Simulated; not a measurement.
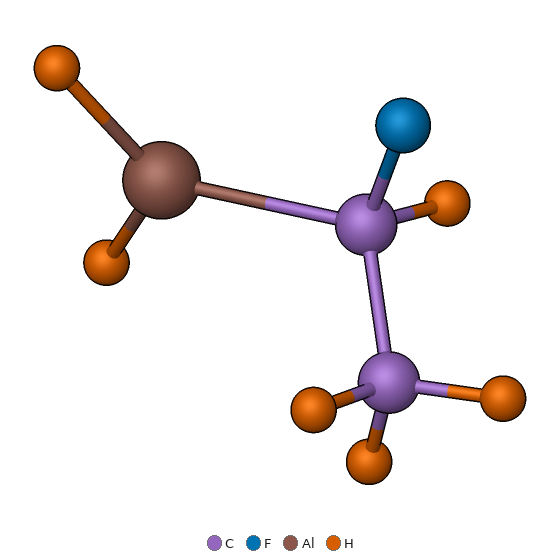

Sticks follow a distance rule. Harmonic vibrations computed with RKS PBE0-D4/def2-TZVP at a stationary point of the same level.

Is this a minimum or a saddle point?

A minimum: no imaginary frequency, and the lowest mode lies at 63 cm⁻¹.

How many vibrational modes are there, and where do they lie?

24 modes: 63, 156, 203, 262, 377, 494, 566, 622, 776, 891, 967, 1051, 1132, 1252, 1331, 1393, 1467, 1500, 1911, 1938, 3000, 3035, 3107, 3115 cm⁻¹.

Time and hardware: the PBE0-D4/def2-TZVP vibrational analysis behind this (10 atoms in its input) took 2.4 min (wall time) on 2 threads of Arm Neoverse V1. The host was shared, so the time is rough. The program was a development build.
